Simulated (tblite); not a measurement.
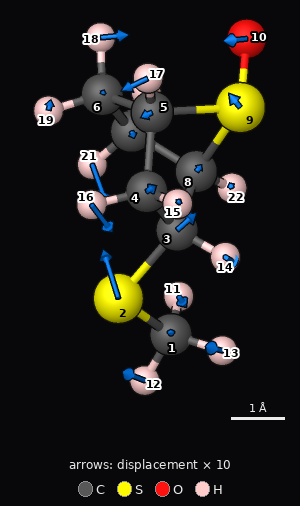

A relaxation of C7H12OS2. The starting structure is drawn; blue arrows show the displacements, 10 times their true length. The two geometries are superimposed by the best rigid fit.

Style: ball-and-stick. Shown from a free direction.

The calculation used tblite 0.8.0, GFN2-xTB geometry optimisation, gas phase. 

What did the optimiser do to the structure, and how much energy did it gain?

The energy falls by 16.2 kJ/mol in 39 geometry steps. An S atom moves most after the best rigid fit: 0.12 Å. By element the largest moves are S 0.12 Å, H 0.11 Å, O 0.06 Å, C 0.06 Å. Near-neighbour distances that change, for instance: O–S 1.507 → 1.460 Å, C–C 1.550 → 1.516 Å, C–S 1.796 → 1.813 Å, C–S 1.823 → 1.839 Å. Bond angles that change, for instance: C–C–H 107.5° → 111.2°, S–C–H 109.9° → 106.6°, C–C–H 113.5° → 110.6°.

Run time: the GFN2-xTB geometry optimisation behind this (22 atoms in its input) needed 0.33 s of wall time on one thread of Arm Neoverse V2, with a peak memory of 0.18 GiB. The host was shared, so the time is rough.
